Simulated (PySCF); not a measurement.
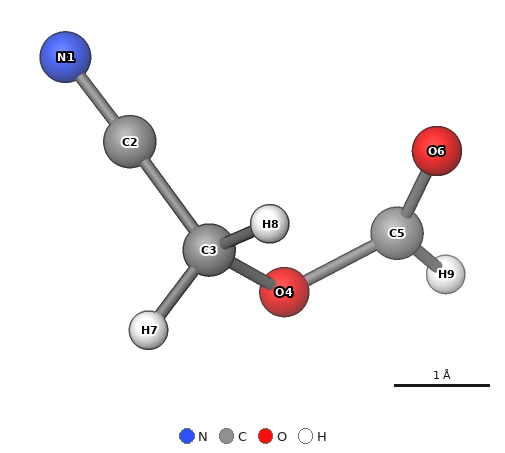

*The structure (ball-and-stick view, seen at a tilt; atoms are numbered from 1 in the order of the input).*

Run report: C3H3NO2, frequency calculation

System: C3H3NO2.
Method: PBE0/pcSseg-1 displacements along normal modes, gas phase (PySCF 2.14.0).

The input sets isotopic masses.

## The input
```
{"job": {"xc": "PBE0", "basis": "pcSseg-1", "grid": 2, "temperatures": [100, 200], "kind": "vib", "mass_numbers": [14, 12, 12, 16, 12, 16, 1, 1, 1]}, "charge": 0, "multiplicity": 1}
N     -1.610638     2.119201     0.403957
C     -1.233439     1.071831     0.109301
C     -0.782810    -0.262111    -0.277532
O      0.539559    -0.238575    -0.804396
C      1.530220    -0.339112     0.102949
O      1.377715    -0.446633     1.281133
H     -1.420832    -0.640632    -1.079706
H     -0.839783    -0.926753     0.591404
H      2.494254    -0.313241    -0.427829
```

The first line tells a small driver script what to run in PySCF; the rest is the geometry in Å.

Launch command:
```bash
OMP_NUM_THREADS=1 python <driver script> task.json out
```

## Output
```
mode    cm-1    km/mol   phi_rrr   E(+)/cm-1  E(-)/cm-1
  1     40.63     3.30      51.7      13.12       9.47
  2    182.34     4.54      -2.7      34.26      34.49
  3    309.13    22.19     -71.1      53.43      58.58
  4    345.85    23.10      -0.8      62.96      63.04
  5    362.81     3.88       1.4      67.06      66.89
  6    588.27     6.04     -15.3     105.41     106.53
  7    775.29     9.22      43.3     141.24     138.16
  8    936.33    17.41      98.6     172.07     164.96
  9    999.76    22.28     -82.2     177.16     183.05
 10   1037.48     7.27      -9.4     186.64     187.33
 11   1043.07     1.21       2.7     188.95     188.80
 12   1194.82   334.13    -138.6     210.34     220.31
 13   1308.21    35.46       6.3     236.11     235.61
 14   1387.81     5.54      12.7     250.68     249.65
 15   1399.63     5.41     -13.9     251.76     252.73
 16   1449.00    21.95     -82.3     257.96     263.93
 17   1859.91   283.11     572.9     356.29     315.11
 18   2396.07     0.05     614.0     454.27     410.07
 19   3092.18    24.75      81.1     561.64     555.79
 20   3095.28    11.30    1243.0     604.27     514.97
 21   3161.31     0.92     961.6     607.15     538.09
```

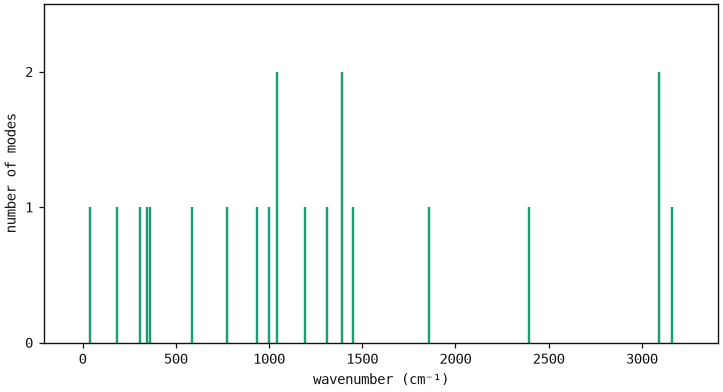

*Harmonic vibrational wavenumbers from the force constants; neighbouring modes closer than 14 cm⁻¹ are counted in one stick.*

21 modes from 41 to 3161 cm⁻¹, none imaginary.

## Summary

| quantity | value |
| --- | --- |
| outcome | converged |
| wavenumbers, lowest and highest | 41 and 3161 cm⁻¹ |
| hardware | 1 CPU thread, shared host |
| wall time | 12 min |
| peak memory | 0.55 GiB |

Hardware: one thread of Arm Neoverse N1. The machine was shared with other jobs.
